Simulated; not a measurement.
# Geometry relaxation of GaF

System: GaF.
Method: PBE0/aug-cc-pVTZ, RKS.

The geometry comes from this level: PBE0-D4/def2-TZVP. Figures and captions count atoms from 1; the log counts them from 0 in places.

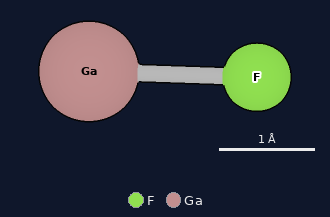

Fig. 1: The structure as given in the input (ball-and-stick view, seen at a tilt). Sticks mark near contacts. Bond lengths as drawn: F–Ga 1.79 Å.

**Summary**

```tsv
quantity	value
outcome	converged
total energy	−2024.479560 hartree
basis functions	105
largest force	0.000 eV/Å
SCF solution under orbital rotations	stable
HOMO	−7.86 eV
LUMO	−1.49 eV
dipole moment	2.31 D
hardware	1 thread of Arm Neoverse V1, 24 GiB of memory available, shared host
wall time	11 s
peak memory	0.16 GiB
```

**Input file**
```yaml
crystal:
  periodic: [false, false, false]
  atoms:
    - {symbol: F, position_ang: [0.000000, -0.000000, 0.006300]}
    - {symbol: Ga, position_ang: [-0.000000, 0.000000, 1.792850]}
basis:
  gaussian:
    orbitals: aug-cc-pVTZ
relax:
  f_tol: 0.002
output: {orbitals: {seedname: orbitals}}
hamiltonian:
  xc: {name: PBE0}
```

Launch command:
```bash
dft run input.yaml --threads 1 --pin off --max-ram 3480MiB --events-out events.jsonl --progress --plain --runs-dir runs
```

**Log**
```
The last accepted step is kept in runs//last_step.txt (removed where the run ends without a failure and the disk answers)
Functional definition: PBE0
  name "PBE0"
  parameter a = 0.25
  parameter kappa = 0.804
  parameter beta = 0.06672455060314922
  exchange = (1 - a)*pbe_x(kappa = kappa, mu = beta*pi^2/3) + a*exact_x
  correlation = pbe_c(beta = beta)
690 factors; their error is unknown
mean field evaluation 1: about -55085.5665 eV, gradient 4.5e1 eV
mean field evaluation 2: about -55060.5826 eV, gradient 1.3e2 eV
mean field evaluation 4: about -55088.6399 eV, gradient 2.9e0 eV
mean field evaluation 8: about -55088.8952 eV, gradient 2.0e-2 eV
mean field -55088.89520921 eV, -2024.4795583441 hartree, gradient 7.2e-5 eV, S^2 0.000000; 0 other end points of the search recorded, 0 dependent functions left out
the calculation of the forces begins
reference -55088.89523680 eV, -2024.4795593581 hartree; 20, 20 occupied and 85, 85 virtual orbitals, 690 factors
relax step   1: F+E_penalty+E_count = -55088.89520921 eV  Δ(F+E_penalty+E_count) = +0.000e0 eV  max|allowed force component| = 2.059e-2 eV/Å  Δτ_max = 0.0000 Å  (26 SCF iters, accepted)
these checks for a lower state are left out or cut short: starts, cluster_reference, orbital_swaps, neighbouring_geometries, increment
690 factors; their error is unknown
mean field evaluation 16: about -55088.6513 eV, gradient 1.2e-5 eV
mean field -55088.89521639 eV, -2024.4795586079 hartree, gradient 4.5e-6 eV, S^2 0.000000; 0 other end points of the search recorded, 0 dependent functions left out
the calculation of the forces begins
reference -55088.89524398 eV, -2024.4795596220 hartree; 20, 20 occupied and 85, 85 virtual orbitals, 690 factors
relax step   2: F+E_penalty+E_count = -55088.89521639 eV  Δ(F+E_penalty+E_count) = -7.180e-6 eV  max|allowed force component| = 1.135e-2 eV/Å  Δτ_max = 0.0002 Å  (32 SCF iters, accepted)
these checks for a lower state are left out or cut short: starts, cluster_reference, orbital_swaps, neighbouring_geometries, increment
690 factors; their error is unknown
mean field -55088.89521952 eV, -2024.4795587232 hartree, gradient 4.5e-6 eV, S^2 0.000000; 0 other end points of the search recorded, 0 dependent functions left out
the calculation of the forces begins
reference -55088.89524712 eV, -2024.4795597373 hartree; 20, 20 occupied and 85, 85 virtual orbitals, 690 factors
relax step   3: F+E_penalty+E_count = -55088.89521952 eV  Δ(F+E_penalty+E_count) = -3.137e-6 eV  max|allowed force component| = 2.071e-5 eV/Å  Δτ_max = 0.0003 Å  (32 SCF iters, accepted)
690 factors; their error is unknown
mean field evaluation 32: about -55088.6513 eV, gradient 1.1e-5 eV
```

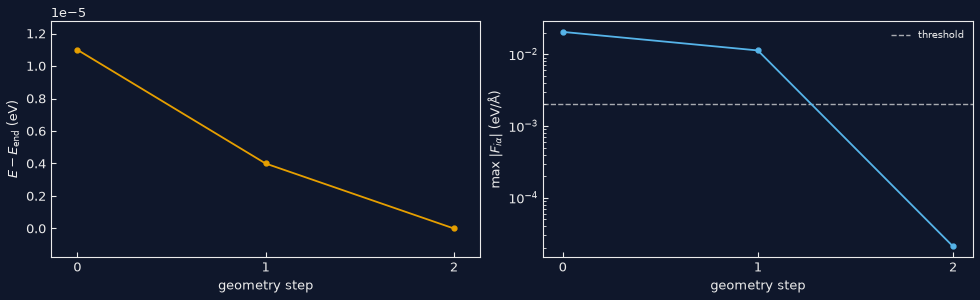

Fig. 2: Progress of the relaxation, step by step (the first geometry is step 0 here and step 1 in the log). The energy falls by next to nothing (0.0 eV) in 2 geometry steps. The largest force component goes from 0.021 to under 0.0001 eV/Å. No atom moves by more than 0.005 Å after the best rigid fit.

```
mean field -55088.89521952 eV, -2024.4795587232 hartree, gradient 4.5e-6 eV, S^2 0.000000; 1 other end points of the search recorded, 0 dependent functions left out
the calculation of the forces begins
reference -55088.89524712 eV, -2024.4795597373 hartree; 20, 20 occupied and 85, 85 virtual orbitals, 690 factors
Total energy: -55088.89524712 eV, -2024.4795597373 hartree
Atom 0 at    -0.000000    -0.000000     0.005799 Å, force    -0.000000    -0.000000    -0.000021 eV/Å
Atom 1 at     0.000000     0.000000     1.793351 Å, force     0.000000    -0.000000     0.000021 eV/Å
Dipole moment:    -0.000000     0.000000     0.480259 e Å
```

**Trajectory as extended XYZ (Å, eV, eV/Å), 3 frames, from step=1 to step=3**
```
2
Properties=species:S:1:pos:R:3:forces:R:3 step=1 energy=-55088.89521
F     0.0000    0.0000    0.0063    0.0000   0.0000  -0.0206
Ga    0.0000    0.0000    1.7929    0.0000   0.0000   0.0206
2
Properties=species:S:1:pos:R:3:forces:R:3 step=2 energy=-55088.89522
F     0.0000    0.0000    0.0061    0.0000   0.0000  -0.0113
Ga    0.0000    0.0000    1.7931    0.0000   0.0000   0.0113
2
Properties=species:S:1:pos:R:3:forces:R:3 step=3 energy=-55088.89522
F     0.0000    0.0000    0.0058    0.0000   0.0000   0.0000
Ga    0.0000    0.0000    1.7934    0.0000   0.0000   0.0000
```

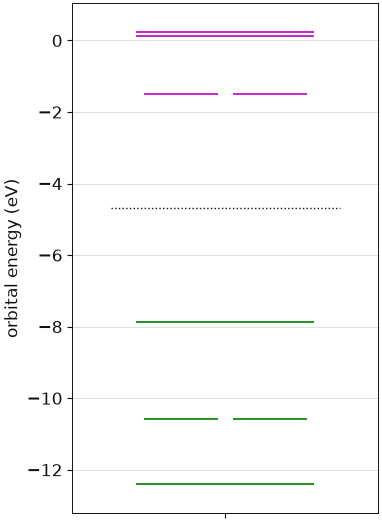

Fig. 3: Orbital energies near the frontier; the dotted line parts filled from empty levels, and levels within 0.02 eV of each other stand side by side. Highest filled −7.86 eV, lowest empty −1.49 eV, 6.37 eV apart.

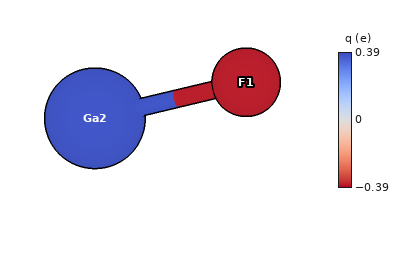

Fig. 4: Mulliken charges, as the colour of each atom (ball-and-stick view, seen at a tilt; atoms are numbered from 1 in the order of the input). By element: F −0.37 and Ga +0.37 e.
